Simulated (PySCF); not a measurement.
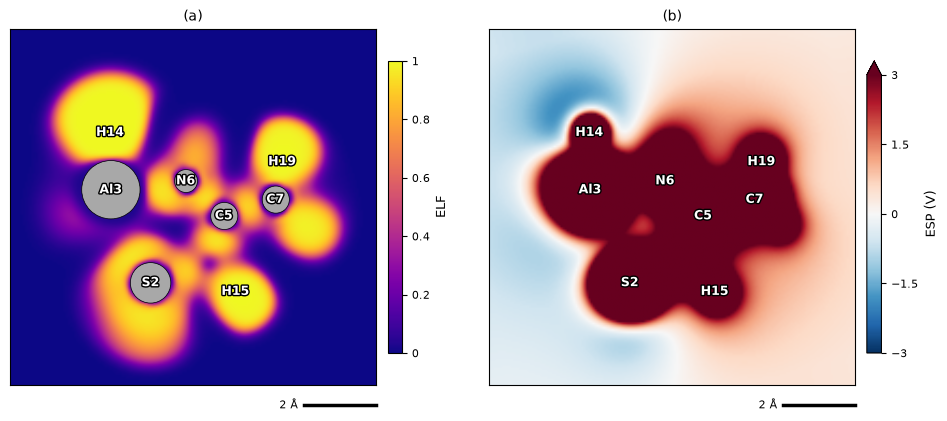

*C$_{5}$H$_{14}$AlNS. (a) ELF; (b) molecular electrostatic potential on the plane of atoms N6, Al3 and H14. Grey discs cover the atomic cores in the ELF map.*

Geometry: GFN2-xTB.

These are results of PySCF 2.14.0, PBE0/pcSseg-1, SCF density, gas phase, non-relativistic, not measurements.

Input file:

```
{"job": {"kind": "nmr", "xc": "PBE0", "basis": "pcSseg-1"}, "charge": 0, "multiplicity": 1}
C      1.371823    -1.403264    -1.430153
S      1.582471    -1.260268     0.363968
Al     1.990731     1.512143     0.632660
C     -0.162784    -1.189371     0.886958
C     -0.867458     0.022742     0.333448
N     -0.089613     1.220939     0.550916
C     -2.370679     0.096979     0.392228
C     -1.670238    -0.077250    -0.926938
H      2.352032    -1.641861    -1.829096
H      1.032764    -0.456387    -1.842597
H      0.677018    -2.207121    -1.651726
H      2.311765     0.903912     2.052632
H      2.745519     1.137314    -0.685979
H      1.597767     3.047086     0.707122
H     -0.658923    -2.110691     0.585266
H     -0.118032    -1.141929     1.976106
H     -0.167759     1.535039     1.523102
H     -0.431739     1.997824    -0.014043
H     -2.825339     1.052487     0.607700
H     -2.912512    -0.742188     0.799663
H     -1.743825    -1.034029    -1.419729
H     -1.653400     0.757280    -1.612356
```

Launched as:

```sh
OMP_NUM_THREADS=1 python probes_run.py task.json out
```

Question: Interpret the plot.

Answer: The section cuts through S, Al, C, N and H sites. C–N (1.44 Å): the ELF peaks at about 0.95 between the atoms: localised, covalent bonding. C–C (1.51 Å): the ELF peaks at about 0.90 between the atoms: a covalent bond. Al–N (2.10 Å): the ELF peaks at about 0.95 in the valence shell of N, 0.7 Å from its nucleus, and is about 0.65 at the midpoint. C–H (1.08 Å): the ELF climbs to about 1 towards the hydrogen, as it does in any bond to H (a covalent bond by its length). Al–H (1.59 Å): the ELF climbs to about 1 towards the hydrogen. The ELF also peaks beside S2, away from the bonds: lone-pair regions. Outside the dense part of the molecule the potential is most negative (−1.8 V) near H14.

Time and hardware: the PBE0/pcSseg-1 NMR shielding run behind this (22 atoms in its input) took 2.7 min of wall time on one thread of Intel Xeon at 2.5 GHz, with a peak memory of 1.1 GiB. The host was shared with other jobs, which can slow a run.
